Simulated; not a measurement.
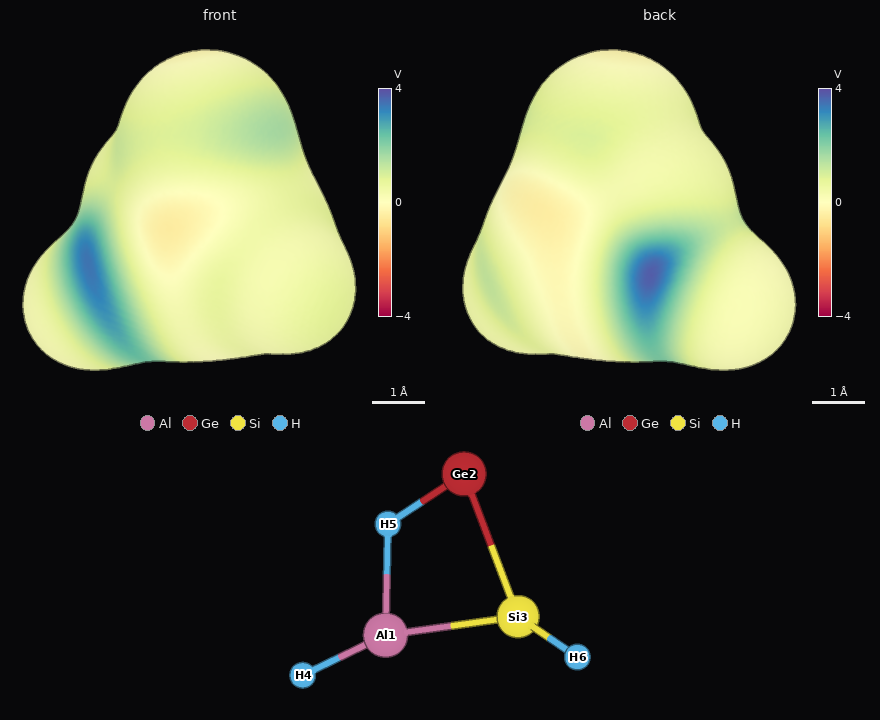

The picture shows: AlGeH3Si. The molecular electrostatic potential painted on the density surface at 0.004 e/bohr³, seen at a tilt and from behind; the colour scale runs from red (negative) to blue (positive). The bare structure is drawn below in the same view.

Geometry: BLYP-D3(BJ)/def2-SVP.

Theory: isolated molecule in a Gaussian basis; Kohn-Sham density functional theory, functional PBE0.

The calculation's input:

```
crystal:
  periodic: [false, false, false]
  atoms:
    - symbol: Al
      position_ang: [-1.116852, 2.368971, 3.130299]
    - symbol: Ge
      position_ang: [-0.761704, 3.245330, 0.412928]
    - symbol: Si
      position_ang: [0.857709, 2.674926, 2.041677]
    - symbol: H
      position_ang: [-2.222314, 1.980785, 4.200282]
    - symbol: H
      position_ang: [-1.879546, 2.394687, 1.546834]
    - symbol: H
      position_ang: [2.246225, 3.188647, 2.269265]
basis:
  gaussian: {orbitals: def2-TZVPD}
hamiltonian: {xc: pbe0}
output: {forces: true, orbitals: {seedname: orbitals}}
```

Command:

```sh
dft run input.yaml --threads 1 --pin off --max-ram 2610MiB --events-out events.jsonl --progress --plain --runs-dir runs
```

Question: Where is the surface potential most negative and most positive?

Answer: The most negative region (about −0.4 V) lies over Ge2, the most positive (about +3.6 V) over Al1.

Time and hardware: the run behind this (6 atoms in its input) took 24 s of wall time on one thread of AMD EPYC (Zen 3). The host was shared with other jobs. The program was a development build.
